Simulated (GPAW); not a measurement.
# Transmission: C chain with an Al atom on top of one atom

The transmission of a C chain with an Al atom on top of one atom, at zero bias (PBE in GPAW, DZP basis). The grey steps count the channels that the perfect lead has open at each energy, the most that could pass. The atoms stand where they were built, without relaxation. Both spins are treated alike.

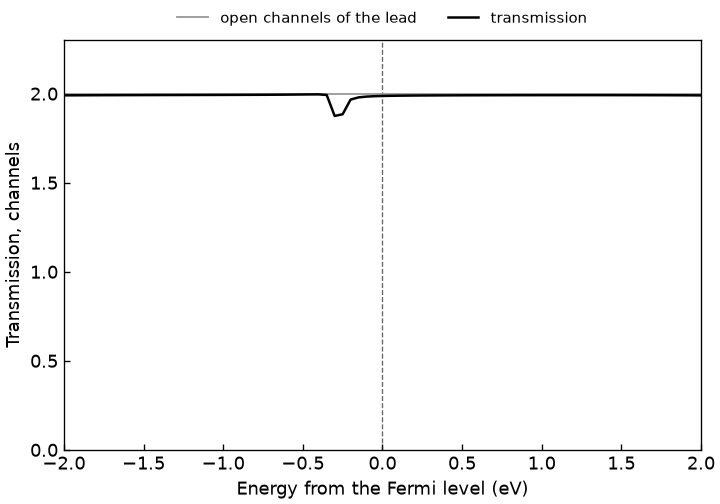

At the Fermi level the lead offers two channels for each spin, of which 1.99 get through. That makes a conductance of 1.99 G₀ (G₀ = 2e²/h). From −0.2 to 2.0 eV over 95 % of what the lead offers passes. The leads are straight, evenly spaced chains, which a free chain of such atoms needn't be.

Unless a measurement is named, the values are calculated.

Run time: 21 s on 1 thread of Arm Neoverse V2, shared host (GPAW, transmission, PBE, LCAO, AlC13, 14 atoms, k-mesh 1×1×5, basis dzp, transverse mesh 1×1).
